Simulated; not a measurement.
# 1 ML Cr on Pd(111), fcc site, 3 substrate layers: which magnetic order is lowest, part 2 of 2

Aim: find out whether 1 ML Cr on Pd(111), fcc site, 3 substrate layers carries moments, and which collinear order costs least.

Plane-wave spin-polarised DFT; first run at PBE; each input names its own settings.

So far: Set-up; Coarse relaxation; Relaxing the structure.

In doubt: couplings from runs with rigid moments are approximate, which bears on exchange couplings and what follows from them.

## Step 4: Order 1, typed as ferro +

Level of this step: PBE; plane-wave spin-polarised DFT, collinear, PAW, self-consistent single point; PAW set soft_1.

The density is converged from the given moments; the state reached depends on that start.

All moments start parallel, the simplest order.

File input.yaml:

```yaml
crystal:
  lattice:
    - [2.75276691, -2.9e-07, 0.0]
    - [-1.37638321, 2.38396622, 0.0]
    - [0.0, 0.0, 20.623738]
  atoms:
    - { symbol: Pd, position: [0.0, 0.0, 0.33485802] }
    - { symbol: Pd, position: [0.66666667, 0.33333333, 0.44708254] }
    - { symbol: Pd, position: [0.33333333, 0.66666667, 0.56073925] }
    - { symbol: Cr, position: [0.0, 0.0, 0.66309718], spin: 2.5 }
magnetization:
  spin_polarized: true
kpoints:
  mp_grid: { grid: [14, 14, 1] }
hamiltonian:
  xc: pbe
  pseudopotentials: { kind: paw, paw: { folder: soft_1 } }
scf:
  occupations: { method: fermi_dirac, width: 0.1 }
  lower_state_search: "off"
checkpoint:
  write: ground.run
  compress: false
  write_wavefunctions: false
  write_every: 100000
```

The run is started by

```sh
$ dft run input.yaml --threads 4 --pin off --max-ram 8192MiB --backend cpu --events-out ev --progress --plain --runs-dir out
```

Numbers of over 12 decimals in the logs are rounded to 6 here.

Output:

```text
[...]
Crystal: 4 atoms, lattice volume = 135.343 Å³
Basis set: ecut = 420 eV, 2643 PW (Γ)
Bands: 43, of which v1, the nominal top of the filled ones, is band 34 counted from 1 (33 counted from 0)
Symmetry: 6 space group operations
[...]
k-points: 24 of 196 (time reversal used)
[...]
Starting moments: Σ|m| = 2.5 μB on 1 of 4 sites
[...]
SCF iter   1: F=—  HF=-24301.019222 eV  |F-HF|=—  |Δ(HF+E_count)|=         —  Δρ=9.18e-2 (↑8.11e-2 ↓9.18e-2)  dr2=2.75e2  dr2_m=2.37e-1  M=2.197 μB ∫|m|=2.368 μB  β_m=0.30  ethr=3.10e-3  ⟨swp⟩=7.8  Hψ=8388  notcnv=0
[...]
SCF iter  18: F=-24294.473232 eV  HF=-24294.473232 eV  |F-HF|=3.14e-9  |Δ(HF+E_count)|=   8.49e-9  Δρ=2.20e-6 (↑2.20e-6 ↓1.62e-6)  dr2=1.26e-8  dr2_m=3.56e-9  M=2.950 μB ∫|m|=3.457 μB  ethr=1.47e-10  ⟨swp⟩=2.7  Hψ=4280  notcnv=0
SCF 1 converged in 18 iterations: F = -24294.473232 eV  dr2 = 1.26e-8
[...]
SCF converged after 18 iterations
Magnetization: 2.9496 μB (35.4748 up, 32.5252 down)
Absolute magnetization: 3.4666 μB (∫|ρ↑−ρ↓|, with the PAW one-centre terms)
[...]
Per-site moments (μB) at R_I (Å): [(-0.078004, 1.135516), (-0.142260, 1.135516), (0.043832, 1.089987), (2.688829, 1.089987)]
Free energy (F): -24294.473232 eV
[...]
Internal energy: -24294.239090 eV  (E = F + TS)
E sigma→0 (E₀):  -24294.356161 eV
Entropy (-TS):   -0.234142 eV (-58.535 meV/atom)
Fermi energy:    5.430865 eV
[...]
```

The job ended after 9.7 s (4 threads of Arm Neoverse V1, shared host; peak memory 0.5 GiB).

In the SCF lines HF is the Harris–Foulkes energy and dr2 the Hartree energy of the density residual, in eV; the loop may stop once dr2 is under the threshold and the program's other checks hold. Hψ counts applications of the Hamiltonian.

Site moment by atom:

| atom | site moment (μB) |
| --- | --- |
| Pd1 | -0.08 |
| Pd2 | -0.14 |
| Pd3 | 0.04 |
| Cr4 | 2.69 |

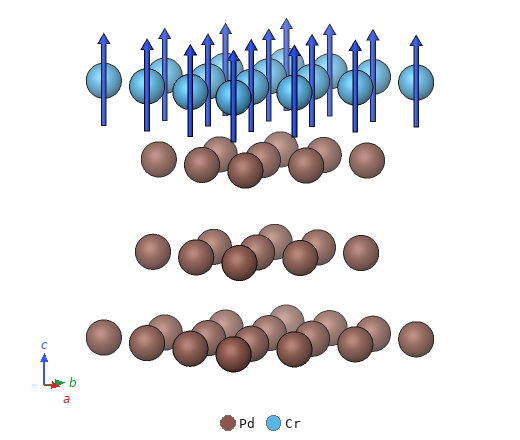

Site moment as arrows, the longest 2.69 μB. Up and down stand for the sign. Arrows give size and sign along the axis of quantisation, drawn up and down the page. 3×3×1 cells are drawn. Some periodic images of atoms are drawn too.

The run ends ferromagnetic, with moments up to 2.69 μB.

## Step 5: Start 2: antiferro q=(0,1/2,0) +−

Wavevectors q are in fractions of the reciprocal vectors of the first cell as typed.

Now an order with opposed moments, at the same cutoff and smearing.

The cell is doubled to 8 atoms to hold this order.

input.yaml, the sections that differ from step 4:

```yaml
crystal:
  lattice:
    - [2.75276691, -2.9e-07, 0.0]
    - [-2.75276642, 4.76793244, 0.0]
    - [0.0, 0.0, 20.623738]
  atoms:
    - { symbol: Pd, position: [0.0, 0.0, 0.33485802] }
    - { symbol: Pd, position: [0.0, 0.5, 0.33485802] }
    - { symbol: Pd, position: [0.66666667, 0.166666665, 0.44708254] }
    - { symbol: Pd, position: [0.66666667, 0.666666665, 0.44708254] }
    - { symbol: Pd, position: [0.33333333, 0.333333335, 0.56073925] }
    - { symbol: Pd, position: [0.33333333, 0.833333335, 0.56073925] }
    - { symbol: Cr, position: [0.0, 0.0, 0.66309718], spin: 2.5 }
    - { symbol: Cr, position: [0.0, 0.5, 0.66309718], spin: -2.5 }
kpoints:
  mp_grid: { grid: [14, 7, 1] }
# magnetization, hamiltonian, scf, checkpoint: as in step 4
```

Output:

```text
[...]
Crystal: 8 atoms, lattice volume = 270.687 Å³
Basis set: ecut = 420 eV, 5279 PW (Γ)
Bands: 85, of which v1, the nominal top of the filled ones, is band 68 counted from 1 (67 counted from 0)
Symmetry: 2 space group operations
[...]
k-points: 32 of 98 (time reversal used)
[...]
Starting moments: Σ|m| = 5 μB on 2 of 8 sites
Starting magnetic order: antiferromagnet; a translation exchanges its spin sublattices: spin-degenerate at every k-point
[...]
SCF iter   1: F=—  HF=-48602.076279 eV  |F-HF|=—  |Δ(HF+E_count)|=         —  Δρ=8.10e-2 (↑8.10e-2 ↓8.10e-2)  dr2=4.28e2  dr2_m=6.95e-1  M=0.000 μB ∫|m|=4.625 μB  β_m=0.30  ethr=3.10e-3  ⟨swp⟩=6.6  Hψ=10398  notcnv=0  defer=23
[...]
SCF iter  15: F=-48589.853375 eV  HF=-48589.853375 eV  |F-HF|=2.36e-8  |Δ(HF+E_count)|=   5.13e-7  Δρ=1.60e-6 (↑1.60e-6 ↓1.60e-6)  dr2=4.51e-8  dr2_m=1.84e-9  M=0.000 μB ∫|m|=7.221 μB  ethr=7.35e-11  ⟨swp⟩=2.3  Hψ=7580  notcnv=0
SCF 1 converged in 15 iterations: F = -48589.853375 eV  dr2 = 4.51e-8
[...]
SCF converged after 15 iterations
Magnetization: 0.0000 μB (68.0000 up, 68.0000 down)
Absolute magnetization: 7.2444 μB (∫|ρ↑−ρ↓|, with the PAW one-centre terms)
[...]
Per-site moments (μB) at R_I (Å): [(0.00298897, 1.135516), (-0.00298897, 1.135516), (0.037968, 1.135516), (-0.037968, 1.135516), (0.00441711, 1.089987), (-0.00441711, 1.089987), (3.112555, 1.089987), (-3.112555, 1.089987)]
Free energy (F): -48589.853375 eV
[...]
Internal energy: -48589.472149 eV  (E = F + TS)
E sigma→0 (E₀):  -48589.662762 eV
Entropy (-TS):   -0.381227 eV (-47.653 meV/atom)
Fermi energy:    5.283186 eV
[...]
```

Run time: 24 s. Hardware: 4 threads; peak memory 1.2 GiB.

Site moment by atom:

| atom | site moment (μB) |
| --- | --- |
| Pd1 | 0.00 |
| Pd2 | 0.00 |
| Pd3 | 0.04 |
| Pd4 | -0.04 |
| Pd5 | 0.00 |
| Pd6 | 0.00 |
| Cr7 | 3.11 |
| Cr8 | -3.11 |

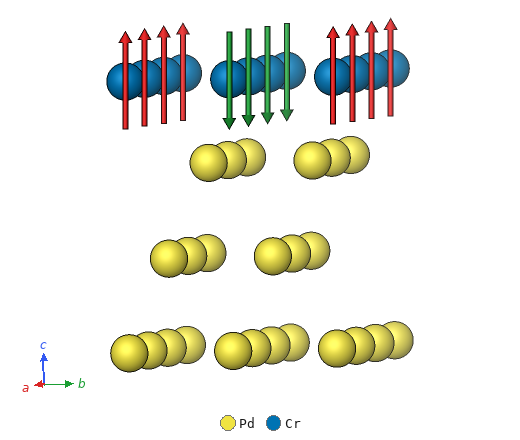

Site moment as arrows, the longest 3.11 μB. Up and down stand for the sign. Arrows give size and sign along the axis of quantisation, drawn up and down the page. The two directions have two colours. 3×1×1 cells are drawn. Some periodic images of atoms are drawn too.

The run ends antiferromagnetic, with moments up to 3.11 μB, 113 meV an atom below the first run in free energy.

## Step 6: Energies of the orders

Lowest of the starts tried; no proof of the ground state. Ranking, by row:

| typed order | final state | order kept | energy over the lowest (meV an atom) | energy (meV a magnetic atom) | largest moment (μB) | net moment (μB a cell) | atoms |
| --- | --- | --- | --- | --- | --- | --- | --- |
| antiferro q=(0,1/2,0) +- | antiferromagnetic | yes | 0 | 0 | 3.113 | 0 | 8 |
| ferro + | ferromagnetic | yes | 113.4 | 453.5 | 2.689 | 2.95 | 4 |

## Step 7: Summary of results

| Property | Result |
| --- | --- |
| lowest state found | antiferromagnetic (typed antiferro q=(0,1/2,0) +−) |
| largest site moment in that state | 3.11 μB |
| net moment a cell in that state | 0 μB |
| next state | ferromagnetic, 453 meV a magnetic atom higher |

**Reading.** Of the runs that finished, the antiferromagnetic state from the start «antiferro q=(0,1/2,0) +−» lies lowest, with moments up to 3.11 μB, 453 meV a magnetic atom below the next, a ferromagnetic state. A coupling run on the lowest state with moments reads a negative rotation (-0.75 meV a cell at q = (0.09, -0.09, 0.00) of its cell, a point of a coarse mesh), so another order, collinear or not, may lie lower; for orders in the ranking the self-consistent energies outweigh this reading.

To bear in mind: Only free energies at a smearing of 0.1 eV are compared; with states at the Fermi level the differences shift at zero width. Only the starts of this study were tried; further patterns, canted and longer-period orders are not in the ranking. The program's own search for lower states was off in the run that this rests on.

[Logs and program files are shortened in this print: banners, set-up blocks, solver, clock and traceback lines can be left out without a mark of their own.]

[Logs are printed without paths, hosts, clocks, repeated set-up lines and the standing remarks that a program may print on its own settings, such as how far it seeks lower states.]

[Hosts, paths, dates, database ids (printed as entryN), source tags and the programs' standing remarks are cut or masked in the printed files.]

[Where a cell is said to come from a database of computed structures, the database is the Materials Project.]
